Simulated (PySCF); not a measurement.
Consider C10H10O2Ru.

```xyz
23

Ru    0.2057    0.5440    0.2600
C     0.1013    1.7237    2.1967
C     1.1750    0.8053    2.2876
C     0.6360   -0.5238    2.2032
C    -0.7752   -0.4064    2.0759
C    -1.1144    0.9717    2.0537
H     0.1818    2.8086    2.2398
H     2.2268    1.0594    2.4108
H     1.1974   -1.4539    2.2672
H    -1.4752   -1.2347    1.9776
H    -2.1193    1.3836    1.9805
C     1.7332    0.2333   -0.7386
O     2.7050    0.0420   -1.3179
C    -0.3684    1.8244   -0.9472
O    -0.7282    2.6496   -1.6616
C    -0.7845   -0.9625   -0.9031
C    -0.6108   -0.8792   -2.3694
C     0.1440   -1.6883   -3.1223
H    -1.8480   -0.8534   -0.6373
H    -0.4200   -1.9294   -0.5226
H    -1.1439   -0.0604   -2.8715
H     0.7055   -2.5191   -2.6813
H     0.2335   -1.5448   -4.2020
```

Geometry: PBE0-D3(BJ)/def2-SVP; core potentials replace the inner electrons of Ru.

These are results of PBE0/def2-SVPD, SCF density, gas phase, scalar-relativistic core potentials on the heavy atoms in PySCF 2.14.0, not measurements.

> What will maps of the electron density and electron localisation function show?

C–H (1.09 Å): ρ at the midpoint is about 2 e/Å³; the ELF climbs to about 1 towards the hydrogen, as it does in any bond to H; an ordinary covalent bond to hydrogen.
C–C (1.42 Å): ρ is about 2 e/Å³ halfway; the ELF peaks at about 0.95 between the atoms, as expected for localised, covalent bonding.

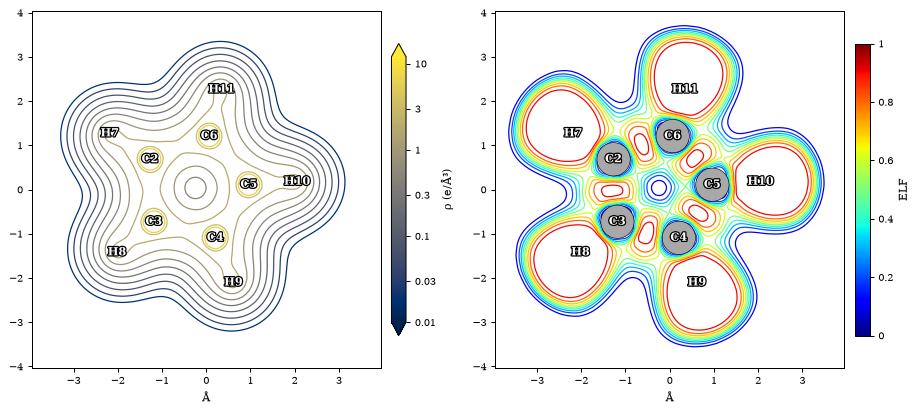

Computed electron density and electron localisation function on the plane of atoms C3, C4 and H9, in this order. Grey discs cover the atomic cores in the ELF map. 

The TDDFT PBE0/def2-SVPD run behind this (23 atoms in its input) needed 5.9 min of wall time on 2 threads of AMD EPYC 7571, with a peak memory of 2.6 GiB. The host was shared with other jobs.
